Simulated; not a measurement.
# LuTl: a trial structure relaxed

The task: take a trial cell of LuTl to zero force and stress.

Computed with an electronic-structure code (DFT PBE, scalar-relativistic, plane waves, PAW, unless a step's input says otherwise).

2 further runs of the same task are left out: 1 that didn't finish, 1 set aside as unsound or not needed.

### 1 Starting point

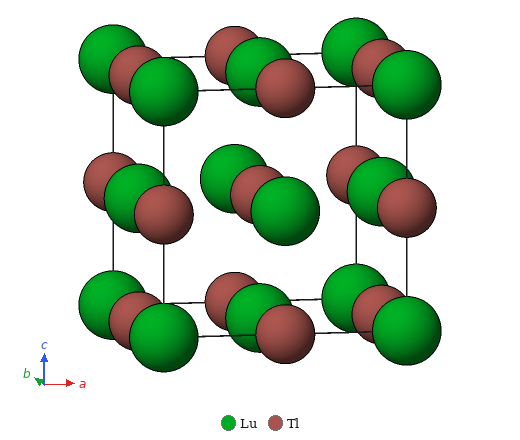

Start, viewed slightly off an axis; lutetium green, thallium brown. Atoms on the faces are drawn again on the opposite ones. The cell drawn here is the conventional one.

Structure file:

```cif
data_structure
_symmetry_space_group_name_H-M 'Fm-3m'
_symmetry_Int_Tables_number 225
_cell_length_a 6.4998
_cell_length_b 6.4998
_cell_length_c 6.4998
_cell_angle_alpha 90.000
_cell_angle_beta 90.000
_cell_angle_gamma 90.000
_cell_volume 274.60
loop_
_atom_site_label
_atom_site_type_symbol
_atom_site_symmetry_multiplicity
_atom_site_Wyckoff_symbol
_atom_site_fract_x
_atom_site_fract_y
_atom_site_fract_z
_atom_site_occupancy
Lu1 Lu 4 a 0.00000 0.00000 0.00000 1
Tl1 Tl 4 b 0.50000 0.00000 0.00000 1
```

Recipe of the guess: random cell by space group and Wyckoff sites (Fm-3m, No. 225). The dimensions are guesses.

### 2 Probe: one point on a coarse mesh

The input, input.yaml:

```yaml
crystal:
  lattice:
    - [0.0, 3.2498849, 3.2498849]
    - [3.2498849, 0.0, 3.2498849]
    - [3.2498849, 3.2498849, 0.0]
  atoms:
    - { symbol: Lu, position: [0.0, 0.0, 0.0] }
    - { symbol: Tl, position: [0.5, 0.5, 0.5] }
basis:
  ecutwfc: 420
kpoints:
  mp_grid: { grid: [4, 4, 4] }
hamiltonian:
  xc: pbe
scf:
  occupations: { method: gaussian, width: 0.1 }
  lower_state_search: "off"
output:
  forces: true
  stress: true
  eigenvalues: true
```

On the command line:

```console
dft run input.yaml --threads 1 --pin off --max-ram 2560MiB --backend cpu --events-out ev --progress --plain --runs-dir out
```

Log, shortened:

```text
Warning: RAYON_NUM_THREADS=1 ignored (pool sized by the plan → 1); use --threads N
[...]
Pseudopotentials: kind: paw
Pseudopotential: Lu, paw, valence charge 25, recommended cutoff 420 eV (normal), Lu.paw
Pseudopotential: Tl, paw, valence charge 13, recommended cutoff 420 eV (normal), Tl.paw
Functional definition: PBE
[...]
Crystal: 2 atoms, lattice volume = 68.649 Å³
Basis set: ecut = 420 eV, 1363 PW (Γ), exchange–correlation on 64×64×64 points (8 copies of the dense FFT grid, shifted against one another)
Bands: 23, of which v1, the nominal top of the filled ones, is band 19 counted from 1 (18 counted from 0)
Symmetry: 48 space group operations
Space group: Fm-3m (ITA 225), of the structure as read, at distance tolerance 4.1e-5 Å
k-points: 8 of 64
[...]
SCF iter   1: F=—  HF=-26176.447715 eV  |F-HF|=—  |Δ(HF+E_count)|=         —  Δρ=1.27e-3  dr2=1.55e-3  ethr=1.77e-3  ⟨swp⟩=5.5  Hψ=846  notcnv=0
[...]
SCF iter   6: F=-26176.444344 eV  HF=-26176.444344 eV  |F-HF|=3.49e-10  |Δ(HF+E_count)|=   6.99e-7  Δρ=9.11e-6  dr2=3.41e-8  ethr=2.63e-10  ⟨swp⟩=8.0  Hψ=1267  notcnv=0
[...]
SCF converged after 6 iterations
Free energy (F): -26176.444344 eV
[...]
E sigma→0 (E₀):  -26176.439433 eV
Entropy (-TS):   -0.009820 eV (-4.910 meV/atom)
Fermi energy:    9.789975 eV
[...]
--- Forces (eV/Å), atoms counted from 1 ---
  atom   1  Lu    -0.00000000     0.00000000     0.00000000
  atom   2  Tl     0.00000000    -0.00000000    -0.00000000
[...]
--- Stress (GPa, compression-positive) ---
       -5.487293       0.000000      -0.000000
        0.000000      -5.487293       0.000000
       -0.000000       0.000000      -5.487293
  P = ⅓ Tr σ = -5.4873 GPa (-54.873 kbar)
--- Band table (eV; the first three rows and the last of 8) ---
  k-point 0: bands = ["-47.6113", "-18.2218", "-18.2218", "-18.2218", "-1.6792", "-1.6792", "-1.5757", "-1.5757", "-1.5757", "1.7466", "3.6755", "3.6799", "3.6799", "3.6799", "3.6907", "3.6907", "3.6907", "11.3187", "11.3187", "11.3187", "12.0947", "12.0947", "12.9668"]
[...]
```

Run time: 0.99 s. Hardware: 1 thread of Arm Neoverse V2, shared host; peak memory 0.3 GiB.

Read-out: pressure -5.5 GPa, largest force 0.00 eV/Å, gap on this mesh none (metal). A cheap, loose relaxation comes first.

### 3 A loose first relaxation

Edit input.yaml of step 2 so:

```diff
@@ -21 +21,6 @@
   eigenvalues: true
+relax:
+  adjacent_minimum: "off"
+  f_tol: 0.04
+  max_steps: 70
+  cell: { stress_tol: 0.4 }
```

On the command line:

```console
dft run input.yaml --threads 1 --pin off --max-ram 2560MiB --backend cpu --events-out ev --progress --plain --runs-dir out
```

Log:

```text
Warning: RAYON_NUM_THREADS=1 ignored (pool sized by the plan → 1); use --threads N
Engine: dft, aarch64-unknown-linux-gnu
[... 4 set-up lines as earlier in the session ...]
  parameter kappa = 0.804
  parameter beta = 0.06672455060314922
  exchange = pbe_x(kappa = kappa, mu = beta*pi^2/3)
  correlation = pbe_c(beta = beta)
Crystal: 2 atoms, lattice volume = 68.649 Å³
Basis set: ecut = 420 eV, 1363 PW (Γ), exchange–correlation on 64×64×64 points (8 copies of the dense FFT grid, shifted against one another)
Bands: 23, of which v1, the nominal top of the filled ones, is band 19 counted from 1 (18 counted from 0)
[... 2 set-up lines as earlier in the session ...]
k-points: 8 of 64
Non-local potential: Lu, projectors of the file, l = 0: 3, l = 1: 2, l = 2: 2, l = 3: 3
Non-local potential: Tl, projectors of the file, l = 0: 2, l = 1: 2, l = 2: 2, l = 3: 1
PAW form: soft (Blöchl's): semilocal exchange-correlation on the pseudo side does not see the compensation charge
PAW one-centre angular grid: Lu, 590 points (default); XC on 64 Gauss nodes
PAW one-centre angular grid: Tl, 590 points (default); XC on 64 Gauss nodes
Initial density: superposition of atomic densities (neutral atoms: chi_scale 0, normalization atom), corrected by the library's trained network
Initial wavefunctions: pseudopotential atomic-orbital guess
Functional: x = pbe(κ = 0.804, μ = 0.2195149727645171), c = pbe(β = 0.06672455060314922)
SCF iter   1: F=—  HF=-26176.447715 eV  |F-HF|=—  |Δ(HF+E_count)|=         —  Δρ=1.27e-3  dr2=1.55e-3  ethr=1.77e-3  ⟨swp⟩=5.5  Hψ=846  notcnv=0
preconditioner: auto → none  [insulator: Δε(μ)=0.217 eV  Ē_g=9.133 eV  σ=0.100 eV  W_gap=0.73  n_scr=14 (ndim 8)  ℏωp=24.5 eV  f_vac=0.000  D(μ)=1.95/eV (n_scr^D=14)  ε∞_Penn≈8.2]
SCF iter   2: F=—  HF=-26176.444710 eV  |F-HF|=—  |Δ(HF+E_count)|=   3.01e-3  Δρ=8.85e-4  dr2=4.38e-4  ethr=4.07e-6  ⟨swp⟩=3.2  Hψ=537  notcnv=0
SCF iter   3: F=—  HF=-26176.444317 eV  |F-HF|=—  |Δ(HF+E_count)|=   3.93e-4  Δρ=4.51e-4  dr2=1.28e-4  ethr=1.15e-6  ⟨swp⟩=3.0  Hψ=381  notcnv=0
SCF iter   4: F=—  HF=-26176.444340 eV  |F-HF|=—  |Δ(HF+E_count)|=   2.30e-5  Δρ=1.64e-4  dr2=1.21e-5  ethr=3.36e-7  ⟨swp⟩=2.0  Hψ=304  notcnv=0
SCF iter   5: F=—  HF=-26176.444343 eV  |F-HF|=—  |Δ(HF+E_count)|=   2.97e-6  Δρ=5.02e-5  dr2=1.19e-6  ethr=3.19e-8  ⟨swp⟩=2.1  Hψ=288  notcnv=0
SCF iter   6: F=-26176.444344 eV  HF=-26176.444344 eV  |F-HF|=3.49e-10  |Δ(HF+E_count)|=   6.99e-7  Δρ=9.11e-6  dr2=3.41e-8  ethr=2.63e-10  ⟨swp⟩=8.0  Hψ=1267  notcnv=0
SCF 1 converged in 6 iterations: F = -26176.444344 eV  dr2 = 3.41e-8
relax step   1: F+E_penalty+E_count = -26176.44434352 eV  Δ(F+E_penalty+E_count) = +0.000e0 eV  max|allowed force component| = 7.208e-29 eV/Å  Δτ_max = 0.0000 Å  P = -5.487 GPa  Ω = 68.649 Å³  (6 SCF iters, dr2 threshold 1.00e-7 eV, accepted)
Crystal: 2 atoms, lattice volume = 59.091 Å³
Basis set: ecut = 420 eV, 1139 PW (Γ), exchange–correlation on 64×64×64 points (8 copies of the dense FFT grid, shifted against one another)
Initial density: handed on by an earlier stage of this run
Initial wavefunctions: those handed on with the density
iter 1 solved again at ethr=1.42e-4 eV; its pass at ethr=3.10e-3 eV (dr2=5.41e-2 eV) is discarded
SCF iter   1: F=—  HF=-26176.666744 eV  |F-HF|=—  |Δ(HF+E_count)|=         —  Δρ=6.66e-3  dr2=5.43e-2  ethr=1.42e-4  ⟨swp⟩=1.9  Hψ=1381  notcnv=0
preconditioner: auto → none  [insulator: Δε(μ)=0.286 eV  Ē_g=12.746 eV  σ=0.100 eV  W_gap=0.75  n_scr=14 (ndim 8)  ℏωp=29.0 eV  f_vac=0.000  D(μ)=1.70/eV (n_scr^D=14)  ε∞_Penn≈6.2]
SCF iter   2: F=—  HF=-26176.647644 eV  |F-HF|=—  |Δ(HF+E_count)|=   1.91e-2  Δρ=2.92e-3  dr2=3.38e-3  ethr=1.42e-4  ⟨swp⟩=2.6  Hψ=354  notcnv=0
SCF iter   3: F=—  HF=-26176.646485 eV  |F-HF|=—  |Δ(HF+E_count)|=   1.16e-3  Δρ=9.92e-4  dr2=2.69e-4  ethr=8.88e-6  ⟨swp⟩=2.9  Hψ=493  notcnv=0
SCF iter   4: F=—  HF=-26176.646513 eV  |F-HF|=—  |Δ(HF+E_count)|=   2.82e-5  Δρ=6.03e-4  dr2=9.41e-5  ethr=7.07e-7  ⟨swp⟩=3.2  Hψ=412  notcnv=0
SCF iter   5: F=—  HF=-26176.646529 eV  |F-HF|=—  |Δ(HF+E_count)|=   1.54e-5  Δρ=1.30e-4  dr2=5.46e-6  ethr=2.48e-7  ⟨swp⟩=3.2  Hψ=411  notcnv=0
SCF iter   6: F=—  HF=-26176.646533 eV  |F-HF|=—  |Δ(HF+E_count)|=   4.31e-6  Δρ=2.43e-5  dr2=2.36e-7  ethr=1.44e-8  ⟨swp⟩=2.0  Hψ=304  notcnv=0
SCF iter   7: F=-26176.646533 eV  HF=-26176.646533 eV  |F-HF|=1.94e-9  |Δ(HF+E_count)|=   2.02e-7  Δρ=5.73e-6  dr2=1.04e-8  ethr=5.26e-10  ⟨swp⟩=8.6  Hψ=1047  notcnv=0
SCF 2 converged in 7 iterations: F = -26176.646533 eV  dr2 = 1.04e-8
relax step   2: F+E_penalty+E_count = -26176.64653328 eV  Δ(F+E_penalty+E_count) = -2.022e-1 eV  max|allowed force component| = 1.883e-28 eV/Å  Δτ_max = 0.0000 Å  P = -0.415 GPa  Ω = 59.091 Å³  energy of the carried Pulay correction = +2.663e-3 eV  (7 SCF iters, dr2 threshold 2.00e-7 eV, accepted)
Crystal: 2 atoms, lattice volume = 58.425 Å³
iter 1 solved again at ethr=1.05e-6 eV; its pass at ethr=3.10e-3 eV (dr2=3.98e-4 eV) is discarded
SCF iter   1: F=—  HF=-26176.647477 eV  |F-HF|=—  |Δ(HF+E_count)|=         —  Δρ=5.67e-4  dr2=3.95e-4  ethr=1.05e-6  ⟨swp⟩=2.9  Hψ=1167  notcnv=0
preconditioner: auto → none  [insulator: Δε(μ)=0.284 eV  Ē_g=12.823 eV  σ=0.100 eV  W_gap=0.75  n_scr=14 (ndim 8)  ℏωp=29.1 eV  f_vac=0.000  D(μ)=1.70/eV (n_scr^D=14)  ε∞_Penn≈6.2]
SCF iter   2: F=—  HF=-26176.647331 eV  |F-HF|=—  |Δ(HF+E_count)|=   1.46e-4  Δρ=2.39e-4  dr2=2.15e-5  ethr=1.04e-6  ⟨swp⟩=2.0  Hψ=299  notcnv=0
SCF iter   3: F=—  HF=-26176.647321 eV  |F-HF|=—  |Δ(HF+E_count)|=   9.40e-6  Δρ=7.68e-5  dr2=1.82e-6  ethr=5.66e-8  ⟨swp⟩=3.0  Hψ=454  notcnv=0
SCF iter   4: F=—  HF=-26176.647321 eV  |F-HF|=—  |Δ(HF+E_count)|=   4.30e-7  Δρ=5.19e-5  dr2=6.84e-7  ethr=5.26e-10  ⟨swp⟩=9.2  Hψ=1211  notcnv=0
SCF iter   5: F=-26176.647321 eV  HF=-26176.647321 eV  |F-HF|=1.29e-8  |Δ(HF+E_count)|=   1.25e-8  Δρ=2.31e-5  dr2=1.17e-7  ethr=5.26e-10  ⟨swp⟩=4.4  Hψ=1018  notcnv=0
SCF 3 converged in 5 iterations: F = -26176.647321 eV  dr2 = 1.17e-7
relax step   3: F+E_penalty+E_count = -26176.64732074 eV  Δ(F+E_penalty+E_count) = -7.875e-4 eV  max|allowed force component| = 2.892e-29 eV/Å  Δτ_max = 0.0000 Å  P = +0.144 GPa  Ω = 58.425 Å³  energy of the carried Pulay correction = +2.875e-3 eV  (5 SCF iters, dr2 threshold 2.00e-7 eV, accepted)
Basis set: ecut = 420 eV, 1139 PW (Γ), exchange–correlation on 60×60×60 points (8 copies of the dense FFT grid, shifted against one another)
Initial wavefunctions: pseudopotential atomic-orbital guess (no wavefunctions were taken with the density)
iter 1 solved again at ethr=1.55e-8 eV; its pass at ethr=3.10e-3 eV (dr2=5.90e-6 eV) is discarded
SCF iter   1: F=—  HF=-26176.645336 eV  |F-HF|=—  |Δ(HF+E_count)|=         —  Δρ=2.08e-4  dr2=4.51e-6  ethr=1.55e-8  ⟨swp⟩=4.9  Hψ=1739  notcnv=0
preconditioner: auto → none  [insulator: Δε(μ)=0.283 eV  Ē_g=12.829 eV  σ=0.100 eV  W_gap=0.75  n_scr=14 (ndim 8)  ℏωp=29.1 eV  f_vac=0.000  D(μ)=1.70/eV (n_scr^D=14)  ε∞_Penn≈6.2]
SCF iter   2: F=—  HF=-26176.645343 eV  |F-HF|=—  |Δ(HF+E_count)|=   7.43e-6  Δρ=1.09e-4  dr2=1.63e-6  ethr=1.19e-8  ⟨swp⟩=2.9  Hψ=432  notcnv=0
SCF iter   3: F=—  HF=-26176.645348 eV  |F-HF|=—  |Δ(HF+E_count)|=   4.61e-6  Δρ=5.39e-5  dr2=3.22e-7  ethr=4.30e-9  ⟨swp⟩=3.0  Hψ=375  notcnv=0
SCF iter   4: F=—  HF=-26176.645348 eV  |F-HF|=—  |Δ(HF+E_count)|=   2.88e-7  Δρ=1.64e-5  dr2=2.83e-8  ethr=8.47e-10  ⟨swp⟩=3.1  Hψ=449  notcnv=0
SCF iter   5: F=—  HF=-26176.645348 eV  |F-HF|=—  |Δ(HF+E_count)|=   4.84e-8  Δρ=5.39e-6  dr2=3.54e-9  ethr=7.45e-11  ⟨swp⟩=2.2  Hψ=345  notcnv=0
SCF iter   6: F=-26176.645348 eV  HF=-26176.645348 eV  |F-HF|=4.37e-11  |Δ(HF+E_count)|=   6.74e-9  Δρ=3.83e-7  dr2=1.74e-11  ethr=3.37e-12  ⟨swp⟩=7.0  Hψ=1071  notcnv=0
SCF 4 converged in 6 iterations: F = -26176.645348 eV  dr2 = 1.74e-11
relax step   4: F+E_penalty+E_count = -26176.64534790 eV  Δ(F+E_penalty+E_count) = +1.973e-3 eV  max|allowed force component| = 2.500e-29 eV/Å  Δτ_max = 0.0000 Å  P = +0.109 GPa  Ω = 58.425 Å³  stress off target by 1.09e-1 GPa  SCF on the basis re-selected at this cell (its energy is not comparable with the rows above)  (6 SCF iters)
basis re-selected at this cell: Δ(F+E_penalty+E_count) = +1.973e-3 eV, ΔP = -0.035 GPa vs the last step (what re-selecting the basis moved, of the pressure what is left beyond the Pulay correction that the steps carried, after the strain that the cell walked since its last selection, with what the two solves' SCF thresholds leave and, on support functions, any second-order correction that the steps lacked; it is no measure of the basis error at this ecutwfc). The dense FFT grid was sized anew with the basis: this SCF ran on 30×30×30 points, the steps before it on 32×32×32, so part of this shift can come from that change (see relax.cell in the input reference). This SCF's stress stands 1.09e-1 GPa from its target on what of the cell is left free (relax.cell.stress_tol is 4.00e-1 GPa) and its largest allowed force component is 2.50e-29 eV/Å (relax.f_tol is 4.00e-2 eV/Å): within both
SCF converged after 6 iterations
Free energy (F): -26176.645348 eV
Harris-Foulkes:  -26176.645348 eV  (|F-HF|=4.37e-11)
Internal energy: -26176.636826 eV  (E = F + TS)
E sigma→0 (E₀):  -26176.641087 eV
Entropy (-TS):   -0.008522 eV (-4.261 meV/atom)
Fermi energy:    11.902869 eV
--- Per-component energies (eV) ---
  E_band       = -39.842837
  E_kinetic    = 750.883645
  E_local      = -8137.282224  (includes V_loc(G=0)·N_el)
  E_nonlocal   = 892.711198
  E_hartree    = 3387.097943
  E_xc         = -448.139876
  E_vxc        = -399.736465  (∫ρ·V_xc dr)
  E_paw        = -17538.798912  (= ΣΔE_a)
  E_vpaw       = 79.385138  (= ΣTr[D̂ρ^β])
  E_aug_tail   = 0.000065  (compensation charges beyond the density's cutoff)
  E_ewald      = -5083.108665
  E_smearing   = -0.008522  (= −TS)
  E_closure    = 0.000000  (closes the sum)
  Σ components = -26176.645348   (vs F -26176.645348, Δ=0.00e0)
--- Forces (eV/Å), atoms counted from 1 ---
  atom   1  Lu    -0.00000000     0.00000000     0.00000000
  atom   2  Tl     0.00000000     0.00000000     0.00000000
  max |Σ_I F_I| component: 5.10e-29 eV/Å
--- Stress (GPa, compression-positive) ---
        0.109301       0.000000       0.000000
        0.000000       0.109301       0.000000
        0.000000       0.000000       0.109301
  P = ⅓ Tr σ = 0.1093 GPa (1.093 kbar)
--- Band table (eV; the first three rows and the last of 8) ---
  k-point 0: bands = ["-44.9742", "-15.6201", "-15.6201", "-15.6201", "0.2375", "0.2375", "0.3798", "0.3798", "0.3798", "3.2244", "6.2833", "6.2833", "6.2833", "6.2850", "6.3069", "6.3069", "6.3069", "13.6763", "13.6763", "13.6763", "14.7416", "14.7416", "15.7185"]
  k-point 1: bands = ["-44.9737", "-15.6442", "-15.6257", "-15.6257", "0.2880", "0.2880", "0.3930", "0.4201", "0.4201", "4.0379", "6.2878", "6.2913", "6.2962", "6.2962", "6.3028", "6.3028", "6.3073", "10.8848", "12.4912", "12.4912", "14.3668", "14.3668", "14.6010"]
  k-point 2: bands = ["-44.9733", "-15.6680", "-15.6312", "-15.6312", "0.3344", "0.3344", "0.4058", "0.4667", "0.4667", "5.4662", "6.2962", "6.2978", "6.2978", "6.3077", "6.3123", "6.3123", "6.3965", "8.1345", "11.5813", "11.5813", "14.8894", "15.0194", "15.0194"]
  k-point 7: bands = ["-44.9731", "-15.6481", "-15.6481", "-15.6415", "0.2334", "0.3364", "0.4179", "0.4179", "0.5113", "5.5501", "6.2909", "6.2944", "6.2944", "6.2983", "6.2983", "6.3004", "6.3474", "10.5603", "10.5603", "10.6620", "15.0229", "15.0229", "15.0786"]
--- Relaxed structure (3 steps of the walk, 3 accepted, 1 SCFs on fresh bases) ---
  F+E_penalty+E_count = -26176.64534790 eV   max|allowed force component| = 2.500e-29 eV/Å   (the final SCF, on the basis selected at the relaxed cell)
  cell:  # Å, volume = 58.4249 Å³
    - [-2.6683030262889954e-33, 3.079800237962234, 3.079800237962234]
    - [3.079800237962234, -5.153551410161402e-34, 3.079800237962234]
    - [3.079800237962234, 3.079800237962234, -4.202149913394176e-34]
  atoms:
    - { symbol: Lu, position: [9.876913612621771e-36, -1.2963449116589653e-35, -3.14826621392112e-35] }
    - { symbol: Tl, position: [0.5, 0.5, 0.5] }
```

It took 4.1 s on 1 thread of Arm Neoverse V2, shared host; peak memory 0.32 GiB.

Relaxation path:

| step | energy from step 1 (eV/cell) | largest force component (eV/Å) | pressure (GPa) | volume (Å³) |
| --- | --- | --- | --- | --- |
| 1 | 0.0000 | 0.0000 | -5.49 | 68.65 |
| 2 | -0.2022 | 0.0000 | -0.42 | 59.09 |
| 3 | -0.2030 | 0.0000 | 0.14 | 58.42 |
| 4 | -0.2010 | 0.0000 | 0.11 | 58.42 |

Step 1 is the start. Step 4 repeats the geometry before it on a plane-wave basis chosen anew for that cell, so its energy need not be comparable with the rows above.

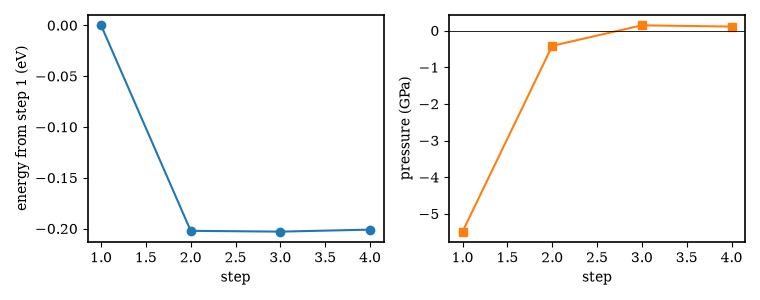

Energy and pressure along the relaxation.

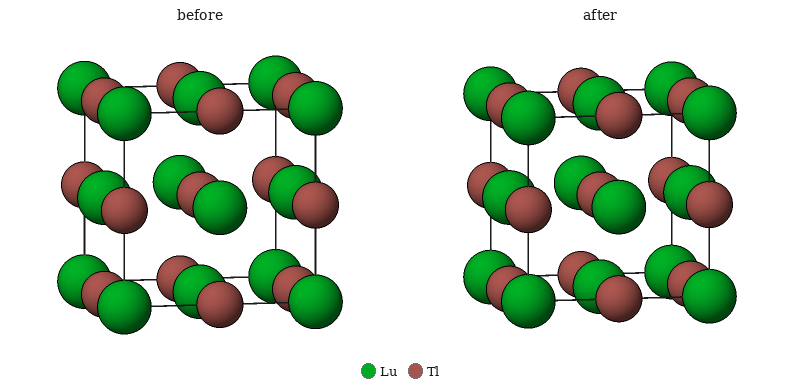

The structure before (left) and after (right) the relaxation, drawn at the same scale.

Lengths and angles in the start's conventional setting:

|  | before | after | change |
| --- | --- | --- | --- |
| a (Å) | 6.500 | 6.160 | -5.2 % |
| b (Å) | 6.500 | 6.160 | -5.2 % |
| c (Å) | 6.500 | 6.160 | -5.2 % |
| volume (Å³/atom) | 34.32 | 29.21 | -14.9 % |
| shortest distance (Å) | 3.250 | 3.080 | -5.2 % |
| space group (0.01 Å) | Fm-3m | Fm-3m | same |

Forces and stress were held to the start's 48 operations: a distortion of lower symmetry was not tested.

[end of part 1 of 2]
